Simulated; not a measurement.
```sh
dft run in.yaml --threads 2 --pin off --events-out ev --progress --plain --max-ram 4352MiB
```

```yaml
crystal:
  periodic: [false, false, false]
  atoms:
    - {symbol: C, position_ang: [-1.144181, -0.013928, -0.939498]}
    - {symbol: Te, position_ang: [0.019253, 1.218222, -0.037159]}
    - {symbol: N, position_ang: [1.068053, 0.031436, 1.086141]}
    - {symbol: H, position_ang: [-1.087791, -1.091280, -0.826553]}
    - {symbol: H, position_ang: [-1.905892, 0.408292, -1.587020]}
    - {symbol: H, position_ang: [1.107319, -0.956686, 0.873149]}
    - {symbol: H, position_ang: [1.943238, 0.403943, 1.430930]}
basis:
  gaussian: {orbitals: def2-TZVPP}
total_charge: 1
hamiltonian: {xc: pbe, dispersion: d4}
```

Work out the structure from the coordinates.

It has 7 atoms: 1 carbon, 4 hydrogen, 1 nitrogen and 1 tellurium (CH₄NTe⁺). As SMILES it reads `[CH2+][Te]N`. It has no ring. Coordination, clear cases only: 1 C trigonal planar; 1 Te bent.

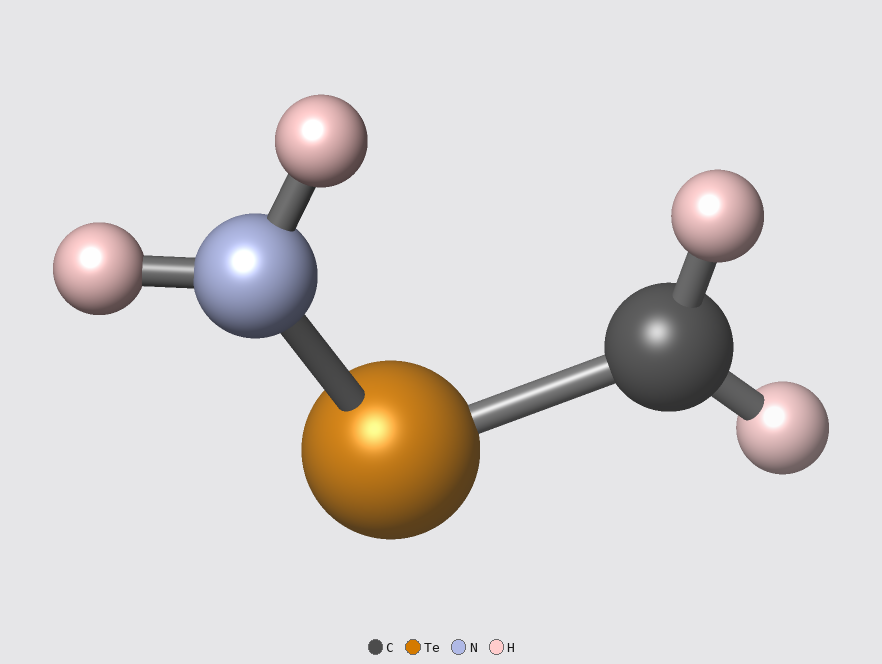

Time and hardware: the PBE-D4/def2-TZVPP run behind this (7 atoms in its input) took 1.7 s (wall time) on 2 threads of Arm Neoverse V1. The host was shared with other jobs. The program was a development build.
